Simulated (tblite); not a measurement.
**Run report: C2H10B3N, saddle-point search**

- system: C2H10B3N, SMILES BN(B)B(C)C
- method: GFN2-xTB saddle search (eigenvector following) and harmonic vibrations, gas phase (tblite 0.8.0)

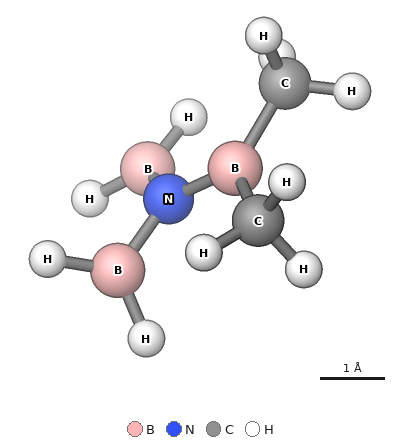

**Figure 1.** The input geometry (ball-and-stick view, seen at a tilt). Bond lengths as drawn: B–C 1.58 to 1.59 Å, B–H 1.17 to 1.18 Å, B–N 1.41 to 1.45 Å and C–H 1.08 to 1.09 Å.

**Input file**
```
{"job": {"xc": "GFN2-xTB", "basis": "xTB", "kind": "saddle"}, "charge": 0, "multiplicity": 1}
B      1.706733    -0.163471    -1.104822
N      0.916002    -0.001492     0.102942
B      1.695494     0.059060     1.278654
B     -0.515232     0.020246     0.028847
C     -1.451427     0.399280     1.247194
C     -1.203891    -0.300281    -1.368358
H      2.303181     0.753130    -1.526384
H      1.754716    -1.205458    -1.638891
H      1.190049     0.055583     2.332688
H      2.867699     0.063610     1.192089
H     -0.966722     0.402335     2.217190
H     -2.314101    -0.262274     1.303344
H     -1.852161     1.400822     1.088271
H     -2.191749     0.143569    -1.470404
H     -1.335823    -1.378962    -1.462688
H     -0.602769     0.014304    -2.219671
```

The first line tells a small driver script what to run in tblite; the rest is the geometry in Å.

Launched with:
```bash
OMP_NUM_THREADS=1 python <driver script> task.json out
```

**Output**
```
step      E/eV     max force
  0    -437.00150   0.0397
  1    -436.99978   0.0937
  2    -437.00047   0.0348
  3    -436.99873   0.0424
  4    -436.99711   0.0716
  5    -436.99602   0.1330
  6    -436.99710   0.0461
  7    -436.99699   0.0408
  8    -436.99696   0.0494
  9    -436.99697   0.0645
 10    -436.99711   0.0830
 11    -436.99815   0.0394
 12    -436.99868   0.1097
 13    -436.99854   0.0276
 14    -436.99905   0.0417
 15    -436.99956   0.0525
 16    -437.00012   0.0441
 17    -437.00075   0.0746
 18    -437.00151   0.0721
 19    -437.00218   0.0932
 20    -437.00095   0.2177
 21    -437.00298   0.0461
 22    -437.00364   0.0554
 23    -437.00425   0.0602
 24    -437.00486   0.0542
 25    -437.00561   0.0674
 26    -437.00643   0.0576
 27    -437.00671   0.1160
 28    -437.00691   0.0323
 29    -437.00733   0.0491
 30    -437.00768   0.0549
 31    -437.00809   0.0251
 32    -437.00817   0.0794
 33    -437.00826   0.0093
 34    -437.00840   0.0280
 35    -437.00833   0.0014
lowest wavenumbers (cm-1): -194.1 41.9 76.8 100.0 169.6 234.9
```

**Trajectory as extended XYZ (Å, eV, eV/Å), 12 frames, from step=0 to step=35**
```
16
Properties=species:S:1:pos:R:3:forces:R:3 step=0 energy=-437.00150
B     1.7067   -0.1635   -1.1048   -0.0100  -0.0030   0.0070
N     0.9160   -0.0015    0.1029   -0.0230   0.0010  -0.0280
B     1.6955    0.0591    1.2787    0.0190   0.0000   0.0290
B    -0.5152    0.0202    0.0288    0.0070   0.0030   0.0050
C    -1.4514    0.3993    1.2472   -0.0050  -0.0070  -0.0010
C    -1.2039   -0.3003   -1.3684    0.0100   0.0010  -0.0050
H     2.3032    0.7531   -1.5264    0.0320  -0.0080   0.0210
H     1.7547   -1.2055   -1.6389   -0.0330  -0.0170  -0.0140
H     1.1900    0.0556    2.3327    0.0070   0.0120  -0.0050
H     2.8677    0.0636    1.1921   -0.0030   0.0240  -0.0080
H    -0.9667    0.4023    2.2172    0.0010  -0.0100   0.0020
H    -2.3141   -0.2623    1.3033    0.0010  -0.0020   0.0000
H    -1.8522    1.4008    1.0883    0.0000  -0.0010   0.0000
H    -2.1917    0.1436   -1.4704   -0.0090  -0.0070   0.0020
H    -1.3358   -1.3790   -1.4627    0.0030   0.0090  -0.0110
H    -0.6028    0.0143   -2.2197    0.0030   0.0040   0.0050
16
Properties=species:S:1:pos:R:3:forces:R:3 step=3 energy=-436.99873
B     1.6984   -0.1849   -1.1025    0.0040  -0.0080  -0.0080
N     0.9113   -0.0083    0.1068   -0.0040  -0.0010  -0.0080
B     1.7002    0.0663    1.2755    0.0040   0.0060   0.0100
B    -0.5178    0.0263    0.0329   -0.0030   0.0020   0.0000
C    -1.4581    0.3834    1.2547    0.0100  -0.0130  -0.0240
C    -1.1955   -0.2738   -1.3748   -0.0070   0.0060  -0.0050
H     2.2443    0.7421   -1.5700    0.0170  -0.0270   0.0150
H     1.7943   -1.2491   -1.5871   -0.0220   0.0150  -0.0020
H     1.2035    0.1032    2.3329    0.0040   0.0090  -0.0050
H     2.8718    0.0541    1.1774   -0.0030   0.0150   0.0000
H    -0.9675    0.4028    2.2204    0.0210  -0.0080   0.0360
H    -2.2977   -0.3052    1.3191   -0.0210  -0.0230  -0.0060
H    -1.8927    1.3697    1.0969   -0.0080   0.0280  -0.0060
H    -2.1692    0.1975   -1.4948    0.0110  -0.0100   0.0070
H    -1.3567   -1.3481   -1.4734    0.0040   0.0080  -0.0080
H    -0.5685    0.0242   -2.2140   -0.0070   0.0030   0.0050
16
Properties=species:S:1:pos:R:3:forces:R:3 step=6 energy=-436.99710
B     1.6942   -0.2026   -1.1016    0.0120  -0.0080  -0.0180
N     0.9096   -0.0124    0.1084    0.0050  -0.0010  -0.0030
B     1.7034    0.0817    1.2722   -0.0020   0.0060   0.0090
B    -0.5181    0.0297    0.0347   -0.0050   0.0010  -0.0010
C    -1.4623    0.3635    1.2603    0.0020  -0.0040  -0.0020
C    -1.1906   -0.2542   -1.3790   -0.0110  -0.0030  -0.0110
H     2.1871    0.7301   -1.6171    0.0020  -0.0420   0.0190
H     1.8419   -1.2831   -1.5365   -0.0170   0.0350   0.0060
H     1.2116    0.1621    2.3297    0.0050   0.0060  -0.0120
H     2.8745    0.0521    1.1696   -0.0030   0.0110   0.0010
H    -0.9754    0.3559    2.2292    0.0020  -0.0080   0.0020
H    -2.3054   -0.3237    1.3036   -0.0030  -0.0010  -0.0030
H    -1.8918    1.3563    1.1250    0.0020   0.0000   0.0020
H    -2.1471    0.2490   -1.5115    0.0200  -0.0140   0.0050
H    -1.3879   -1.3232   -1.4751    0.0070   0.0220  -0.0060
H    -0.5436    0.0189   -2.2122   -0.0160   0.0000   0.0120
16
Properties=species:S:1:pos:R:3:forces:R:3 step=9 energy=-436.99697
B     1.6898   -0.2345   -1.0984    0.0210  -0.0070  -0.0280
N     0.9071   -0.0212    0.1096    0.0100  -0.0010  -0.0040
B     1.7043    0.1054    1.2678   -0.0040   0.0040   0.0150
B    -0.5194    0.0338    0.0356   -0.0040   0.0000  -0.0030
C    -1.4654    0.3391    1.2672   -0.0070   0.0070   0.0160
C    -1.1868   -0.2280   -1.3846   -0.0010  -0.0010  -0.0020
H     2.1017    0.6949   -1.6881   -0.0110  -0.0580   0.0260
H     1.9170   -1.3301   -1.4570   -0.0120   0.0600   0.0120
H     1.2163    0.2563    2.3197    0.0090   0.0000  -0.0210
H     2.8746    0.0472    1.1651   -0.0060   0.0060   0.0030
H    -0.9888    0.2644    2.2395   -0.0150  -0.0040  -0.0260
H    -2.3324   -0.3201    1.2675    0.0130   0.0170   0.0000
H    -1.8581    1.3531    1.1793    0.0110  -0.0250   0.0070
H    -2.1422    0.2766   -1.5136    0.0000  -0.0030   0.0020
H    -1.3824   -1.2949   -1.4999    0.0020   0.0050  -0.0020
H    -0.5353    0.0578   -2.2098   -0.0070   0.0010   0.0040
16
Properties=species:S:1:pos:R:3:forces:R:3 step=12 energy=-436.99868
B     1.6942   -0.2552   -1.0940    0.0010   0.0000  -0.0020
N     0.9051   -0.0263    0.1063    0.0050   0.0010   0.0040
B     1.6996    0.1323    1.2629   -0.0040   0.0000  -0.0020
B    -0.5214    0.0305    0.0317    0.0000   0.0010   0.0010
C    -1.4632    0.3212    1.2703   -0.0470   0.0310   0.0510
C    -1.1914   -0.2205   -1.3886    0.0000  -0.0020  -0.0010
H     2.0576    0.6617   -1.7292   -0.0010  -0.0060   0.0020
H     1.9749   -1.3511   -1.4022    0.0000   0.0040   0.0020
H     1.2087    0.3245    2.3056    0.0000   0.0010  -0.0050
H     2.8700    0.0684    1.1663   -0.0020   0.0020   0.0000
H    -1.0074    0.1377    2.2405   -0.0520   0.0130  -0.0810
H    -2.3828   -0.2633    1.2133    0.0730   0.0580   0.0150
H    -1.7680    1.3712    1.2532    0.0280  -0.1050   0.0150
H    -2.1547    0.2720   -1.5049    0.0000  -0.0010   0.0000
H    -1.3721   -1.2884   -1.5179    0.0010   0.0010   0.0000
H    -0.5491    0.0854   -2.2134   -0.0010   0.0010   0.0010
16
Properties=species:S:1:pos:R:3:forces:R:3 step=15 energy=-436.99956
B     1.6946   -0.2531   -1.0944    0.0010  -0.0010  -0.0010
N     0.9045   -0.0254    0.1053    0.0020   0.0000   0.0010
B     1.6973    0.1355    1.2626   -0.0010   0.0010  -0.0010
B    -0.5222    0.0290    0.0305    0.0000   0.0010   0.0000
C    -1.4620    0.3216    1.2702   -0.0220   0.0160   0.0240
C    -1.1923   -0.2258   -1.3889    0.0000   0.0000   0.0000
H     2.0540    0.6639   -1.7315   -0.0010  -0.0040   0.0000
H     1.9803   -1.3483   -1.4004    0.0000   0.0030   0.0020
H     1.2042    0.3266    2.3044    0.0000   0.0020  -0.0020
H     2.8679    0.0748    1.1675   -0.0010   0.0010   0.0000
H    -1.0149    0.1092    2.2370   -0.0250   0.0050  -0.0380
H    -2.3955   -0.2361    1.2014    0.0340   0.0270   0.0070
H    -1.7376    1.3780    1.2725    0.0140  -0.0500   0.0080
H    -2.1574    0.2631   -1.5049    0.0000  -0.0010   0.0000
H    -1.3691   -1.2944   -1.5167    0.0010   0.0000   0.0000
H    -0.5518    0.0815   -2.2146   -0.0010   0.0000   0.0000
16
Properties=species:S:1:pos:R:3:forces:R:3 step=19 energy=-437.00218
B     1.7018   -0.2656   -1.0927    0.0000  -0.0010  -0.0010
N     0.9044   -0.0178    0.0980    0.0040   0.0020   0.0050
B     1.6873    0.1935    1.2545   -0.0050   0.0000  -0.0040
B    -0.5226    0.0189    0.0227    0.0000   0.0000   0.0040
C    -1.4557    0.2827    1.2752   -0.0150   0.0280   0.0380
C    -1.1971   -0.2263   -1.3958   -0.0330  -0.0330  -0.0440
H     2.0523    0.6381   -1.7533   -0.0010  -0.0020   0.0010
H     2.0040   -1.3649   -1.3670   -0.0010   0.0040   0.0010
H     1.1819    0.4176    2.2839    0.0010   0.0000  -0.0040
H     2.8593    0.1468    1.1697   -0.0010   0.0010  -0.0010
H    -1.0500   -0.0837    2.2153   -0.0320   0.0170  -0.0590
H    -2.4436   -0.1562    1.1415    0.0370   0.0250   0.0120
H    -1.6076    1.3574    1.3968    0.0100  -0.0700   0.0020
H    -2.1210    0.3375   -1.5310    0.0680  -0.0450   0.0010
H    -1.4647   -1.2823   -1.4913    0.0200   0.0910   0.0000
H    -0.5286    0.0043   -2.2267   -0.0520  -0.0180   0.0470
16
Properties=species:S:1:pos:R:3:forces:R:3 step=22 energy=-437.00364
B     1.7020   -0.2651   -1.0930    0.0000   0.0000   0.0000
N     0.9035   -0.0144    0.0960    0.0010   0.0010   0.0010
B     1.6829    0.2038    1.2534   -0.0010   0.0010  -0.0010
B    -0.5237    0.0180    0.0205    0.0000   0.0010   0.0010
C    -1.4535    0.2817    1.2755   -0.0170   0.0200   0.0280
C    -1.1979   -0.2333   -1.3969   -0.0070  -0.0080  -0.0090
H     2.0508    0.6366   -1.7572    0.0000   0.0000   0.0000
H     2.0067   -1.3647   -1.3628    0.0000   0.0010   0.0000
H     1.1734    0.4308    2.2800    0.0000   0.0000  -0.0010
H     2.8552    0.1597    1.1719   -0.0010   0.0010   0.0000
H    -1.0674   -0.1359    2.2021   -0.0240   0.0140  -0.0400
H    -2.4590   -0.1087    1.1248    0.0360   0.0200   0.0110
H    -1.5569    1.3562    1.4369    0.0070  -0.0550   0.0000
H    -2.1224    0.3257   -1.5330    0.0140  -0.0100   0.0000
H    -1.4613   -1.2881   -1.4902    0.0040   0.0180   0.0010
H    -0.5326   -0.0022   -2.2280   -0.0110  -0.0050   0.0100
16
Properties=species:S:1:pos:R:3:forces:R:3 step=25 energy=-437.00561
B     1.7041   -0.2532   -1.0962    0.0000   0.0000   0.0000
N     0.9027   -0.0045    0.0911    0.0010   0.0010   0.0010
B     1.6746    0.2224    1.2519    0.0000   0.0000  -0.0010
B    -0.5247    0.0152    0.0155    0.0010   0.0010   0.0020
C    -1.4486    0.2786    1.2756   -0.0180   0.0230   0.0370
C    -1.1999   -0.2524   -1.3981   -0.0030  -0.0070  -0.0090
H     2.0481    0.6491   -1.7620    0.0000   0.0000   0.0000
H     2.0167   -1.3515   -1.3627    0.0000   0.0010   0.0000
H     1.1563    0.4471    2.2746    0.0010   0.0010  -0.0010
H     2.8475    0.1873    1.1771    0.0000   0.0010   0.0000
H    -1.1079   -0.2366    2.1714   -0.0270   0.0250  -0.0480
H    -2.4820   -0.0136    1.0943    0.0440   0.0170   0.0150
H    -1.4580    1.3432    1.5163    0.0000  -0.0670  -0.0070
H    -2.1060    0.3316   -1.5511    0.0110  -0.0070  -0.0010
H    -1.4974   -1.3000   -1.4651    0.0020   0.0160   0.0000
H    -0.5256   -0.0627   -2.2326   -0.0110  -0.0050   0.0120
16
Properties=species:S:1:pos:R:3:forces:R:3 step=28 energy=-437.00691
B     1.7060   -0.2430   -1.0985    0.0000   0.0000   0.0000
N     0.9027    0.0041    0.0879    0.0000   0.0000   0.0000
B     1.6708    0.2368    1.2503    0.0000   0.0010   0.0000
B    -0.5246    0.0134    0.0127    0.0000   0.0000   0.0010
C    -1.4462    0.2744    1.2753   -0.0080   0.0100   0.0190
C    -1.2009   -0.2657   -1.3980   -0.0030  -0.0050  -0.0060
H     2.0467    0.6598   -1.7653    0.0000   0.0000   0.0000
H     2.0243   -1.3402   -1.3627    0.0000   0.0000   0.0000
H     1.1480    0.4588    2.2712    0.0000   0.0010   0.0000
H     2.8440    0.2081    1.1784    0.0000   0.0010   0.0000
H    -1.1402   -0.3022    2.1453   -0.0130   0.0130  -0.0230
H    -2.4916    0.0462    1.0766    0.0220   0.0080   0.0070
H    -1.3989    1.3229    1.5701   -0.0010  -0.0320  -0.0040
H    -2.0818    0.3507   -1.5701    0.0080  -0.0060   0.0000
H    -1.5421   -1.3011   -1.4402    0.0020   0.0120   0.0000
H    -0.5161   -0.1232   -2.2330   -0.0070  -0.0040   0.0080
16
Properties=species:S:1:pos:R:3:forces:R:3 step=31 energy=-437.00809
B     1.7090   -0.2273   -1.1019    0.0000   0.0000   0.0000
N     0.9034    0.0171    0.0837    0.0000   0.0000   0.0000
B     1.6672    0.2580    1.2473    0.0000   0.0000   0.0000
B    -0.5238    0.0099    0.0099    0.0000   0.0000   0.0010
C    -1.4435    0.2660    1.2753   -0.0050   0.0060   0.0160
C    -1.2023   -0.2844   -1.3966   -0.0040  -0.0040  -0.0060
H     2.0439    0.6763   -1.7704    0.0000   0.0000   0.0000
H     2.0362   -1.3228   -1.3626    0.0000   0.0000   0.0000
H     1.1394    0.4757    2.2667    0.0000   0.0000   0.0000
H     2.8407    0.2393    1.1781    0.0000   0.0000   0.0000
H    -1.1881   -0.3883    2.1064   -0.0090   0.0140  -0.0170
H    -2.4994    0.1222    1.0553    0.0170   0.0040   0.0060
H    -1.3260    1.2851    1.6420   -0.0040  -0.0240  -0.0060
H    -2.0333    0.3887   -1.6028    0.0090  -0.0070   0.0000
H    -1.6217   -1.2913   -1.4015    0.0030   0.0120  -0.0010
H    -0.5017   -0.2241   -2.2287   -0.0080  -0.0020   0.0080
16
Properties=species:S:1:pos:R:3:forces:R:3 step=35 energy=-437.00833
B     1.7097   -0.2215   -1.1030    0.0000   0.0000   0.0000
N     0.9038    0.0205    0.0829    0.0000   0.0000   0.0000
B     1.6670    0.2624    1.2466    0.0000   0.0000   0.0000
B    -0.5233    0.0082    0.0097    0.0000   0.0000   0.0000
C    -1.4433    0.2635    1.2753    0.0000   0.0000   0.0000
C    -1.2024   -0.2900   -1.3957    0.0000   0.0000   0.0000
H     2.0423    0.6833   -1.7711    0.0000   0.0000   0.0000
H     2.0397   -1.3161   -1.3642    0.0000   0.0000   0.0000
H     1.1387    0.4769    2.2664    0.0000   0.0000   0.0000
H     2.8406    0.2473    1.1772    0.0000   0.0000   0.0000
H    -1.1998   -0.4056    2.0973    0.0000  -0.0010   0.0000
H    -2.4999    0.1371    1.0512    0.0000   0.0000   0.0000
H    -1.3124    1.2746    1.6566    0.0010   0.0000   0.0010
H    -2.0138    0.4025   -1.6144    0.0010   0.0000   0.0000
H    -1.6496   -1.2844   -1.3894   -0.0010   0.0010   0.0000
H    -0.4973   -0.2586   -2.2251    0.0000  -0.0010   0.0000
```

**Key numbers**

| quantity | value |
| --- | --- |
| outcome | converged |
| total energy | −437.0083 eV |
| point group | C1 |
| hardware | 1 CPU thread, shared host |
| wall time | 28 s (CPU time 18 s; the host was busy) |
| peak memory | 0.19 GiB |

Hardware: one thread of Intel Xeon at 2.5 GHz. The machine was shared with other jobs.
